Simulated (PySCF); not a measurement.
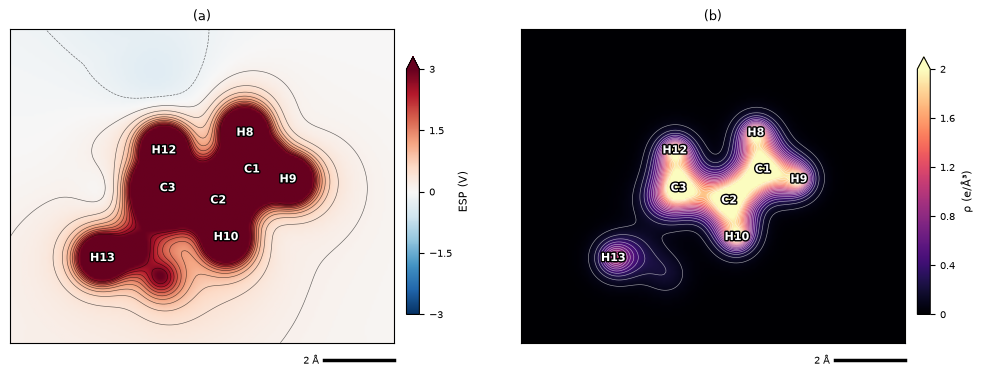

The picture shows: C₄H₁₁NSSi. (a) molecular electrostatic potential; (b) electron density on the plane of atoms C2, C3 and H12.

Geometry: GFN2-xTB.

Computed with B3LYP/def2-SVPD, SCF density, gas phase in PySCF.

```xyz
18

C     2.3088    1.2849   -0.1684
C     1.7106    0.1314    0.0598
C     0.5642   -0.3897   -0.7569
N    -0.6251   -0.5751    0.0615
C    -0.6622   -1.8288    0.7714
Si   -2.0275    0.4002   -0.0231
S    -1.4730    2.3043   -0.8452
H     2.0165    1.9218   -0.9877
H     3.1208    1.6389    0.4442
H     2.0176   -0.4896    0.8908
H     0.8382   -1.3509   -1.2117
H     0.3438    0.3162   -1.5593
H    -0.7573   -2.6731    0.0789
H    -1.5149   -1.8415    1.4448
H     0.2464   -1.9681    1.3604
H    -3.0837   -0.0468   -0.9306
H    -2.5227    0.6061    1.3358
H    -0.5093    2.5661    0.0237
```

Q: What does the map show?

A: Atoms in the plane: C and H. C–C (1.32 Å): the density is about 2.4 e/Å³ at the midpoint. C–H (1.08 Å): ρ at the midpoint is about 2 e/Å³. C–C (1.50 Å): ρ at the midpoint is about 1.8 e/Å³. Outside the dense part of the molecule the potential is most negative (−0.3 V) near H12.

The TDDFT B3LYP/def2-SVPD run behind this (18 atoms in its input) needed 2.2 min of wall time on one thread of Intel Xeon at 2.5 GHz, with a peak memory of 1.1 GiB. The host was shared with other jobs.
